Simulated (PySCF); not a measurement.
## Core-level calculation, with input and output: C$_{4}$H$_{5}$ClOSi

C$_{4}$H$_{5}$ClOSi, SMILES O=C1[SiH2]CC=C1Cl, computed with delta-SCF UKS PBE0, pcX-2 on the ionised atom, pcseg-1 elsewhere, spin-free X2C (PySCF 2.14.0).

Figures and captions count atoms from 1; the log counts them from 0 in places.

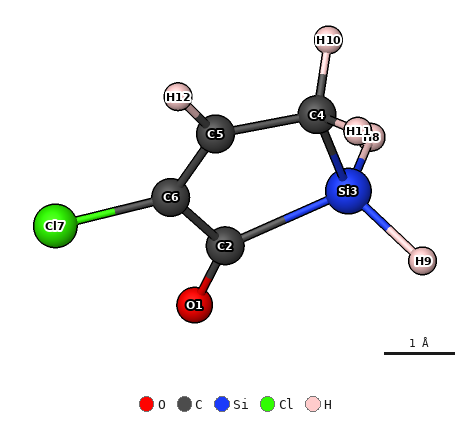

The structure (ball-and-stick view, seen at a tilt; atoms are numbered from 1 in the order of the input).

**The input**
```
{"job": {"kind": "xps", "xc": "PBE0"}, "charge": 0, "multiplicity": 1}
O      2.293429    -1.192259    -0.792738
C      1.279349    -0.648451    -0.433155
Si    -0.427064    -1.393141     0.113689
C     -1.217714     0.315049     0.362027
C     -0.104976     1.285470     0.074637
C      1.103097     0.829588    -0.315430
Cl     2.440960     1.842113    -0.683171
H     -0.303784    -2.175098     1.376969
H     -1.067168    -2.219653    -0.948002
H     -1.610701     0.466834     1.381488
H     -2.067493     0.495976    -0.318531
H     -0.276434     2.362171     0.177616
```

The first line tells a small driver script what to run in PySCF; the rest is the geometry in Å.

Launch command:
```bash
OMP_NUM_THREADS=1 python <driver script> task.json out
```

**Log**
```
ground state, core basis on atom 0 (O), 162 functions
  cycle   1  E = -981.53460215  |g| = 8.11e-01
  cycle   2  E = -980.91174375  |g| = 1.91e+00
  cycle   3  E = -981.66694017  |g| = 1.32e-01
  cycle   4  E = -981.66873970  |g| = 1.06e-01
  cycle   5  E = -981.67148515  |g| = 3.01e-02
  cycle   6  E = -981.67171302  |g| = 8.75e-03
  cycle   7  E = -981.67172973  |g| = 2.36e-03
  cycle   8  E = -981.67173001  |g| = 6.97e-04
  cycle   9  E = -981.67173118  |g| = 2.15e-04
  E(ground) = -981.67181505 Eh
hole in O 1s of atom 0
  cycle   1  E = -961.09050861  |g| = 2.23e+00
[... 10 cycles left out ...]
  E(ion) = -961.94400708 Eh   <S^2> = 0.7642   hole on atom = 1.000   binding energy = 536.821 eV
ground state, core basis on atom 1 (C), 162 functions
[... 6 cycles left out ...]
  E(ground) = -981.64974222 Eh
hole in C 1s of atom 1
[... 15 cycles left out ...]
  E(ion) = -970.90435471 Eh   <S^2> = 0.7846   hole on atom = 1.000   binding energy = 292.397 eV
ground state, core basis on atom 2 (Si), 173 functions
[... 6 cycles left out ...]
  E(ground) = -981.70967316 Eh
hole in Si 1s of atom 2
[... 10 cycles left out ...]
  E(ion) = -913.92320342 Eh   <S^2> = 0.7521   hole on atom = 1.000   binding energy = 1844.564 eV
hole in Si 2p of atom 2
[... 10 cycles left out ...]
  E(ion) = -977.78124474 Eh   <S^2> = 0.7547   hole on atom = 1.002   binding energy = 106.898 eV
  2p3/2 = 106.679 eV   2p1/2 = 107.295 eV
ground state, core basis on atom 3 (C), 162 functions
[... 6 cycles left out ...]
  E(ground) = -981.64441937 Eh
hole in C 1s of atom 3
[... 10 cycles left out ...]
  E(ion) = -970.96575198 Eh   <S^2> = 0.7632   hole on atom = 1.000   binding energy = 290.581 eV
ground state, core basis on atom 4 (C), 162 functions
[... 6 cycles left out ...]
  E(ground) = -981.64614492 Eh
hole in C 1s of atom 4
[... 12 cycles left out ...]
  E(ion) = -970.96004392 Eh   <S^2> = 0.7941   hole on atom = 1.000   binding energy = 290.784 eV
ground state, core basis on atom 5 (C), 162 functions
[... 5 cycles left out ...]
  E(ground) = -981.64852099 Eh
hole in C 1s of atom 5
[... 11 cycles left out ...]
  E(ion) = -970.93348253 Eh   <S^2> = 0.7855   hole on atom = 1.000   binding energy = 291.571 eV
ground state, core basis on atom 6 (Cl), 173 functions
[... 7 cycles left out ...]
  E(ground) = -981.83088095 Eh
hole in Cl 1s of atom 6
[... 11 cycles left out ...]
  E(ion) = -877.98132214 Eh   <S^2> = 0.7514   hole on atom = 1.000   binding energy = 2825.890 eV
hole in Cl 2p of atom 6
  cycle   1  E = -973.78104517  |g| = 1.65e+00
  cycle   2  E = -973.34253851  |g| = 1.49e+00
  cycle   3  E = -974.01025282  |g| = 6.78e-01
  cycle   4  E = -974.22642307  |g| = 2.15e-01
  cycle   5  E = -974.23658881  |g| = 1.52e-01
  cycle   6  E = -974.24587111  |g| = 4.11e-02
  cycle   7  E = -974.24655991  |g| = 1.12e-02
  cycle   8  E = -974.24662162  |g| = 3.66e-03
  cycle   9  E = -974.24663000  |g| = 1.10e-03
  cycle  10  E = -974.24663024  |g| = 3.58e-04
  E(ion) = -974.24659516 Eh   <S^2> = 0.7534   hole on atom = 1.001   binding energy = 206.379 eV
  2p3/2 = 205.671 eV   2p1/2 = 207.325 eV
```

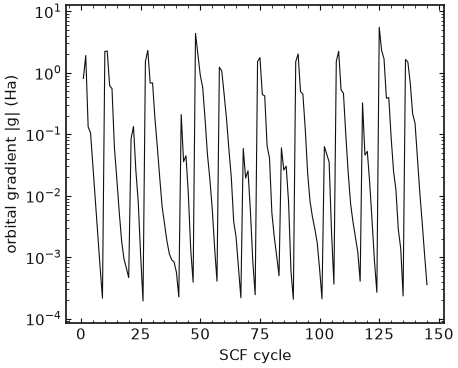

Convergence of the self-consistent field: orbital gradient |g| against the SCF cycle. All cycles printed in the log are drawn one after another.

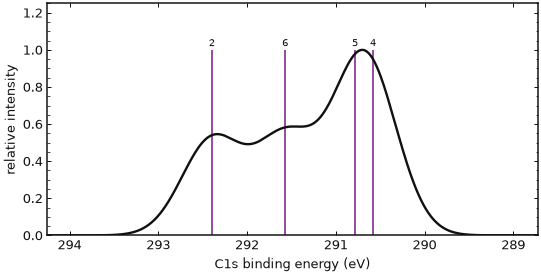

C1s binding energies by ΔSCF of the atoms computed, labelled by atom number, with a Gaussian envelope of 0.8 eV full width. They run from 290.58 eV (atom 4) to 292.40 eV (atom 2).

**Key numbers**

| quantity | value |
| --- | --- |
| outcome | converged |
| hardware | 1 CPU thread, shared host |
| wall time | 2.4 min |
| peak memory | 0.77 GiB |

Hardware: one thread of Arm Neoverse N1. The machine was shared with other jobs.
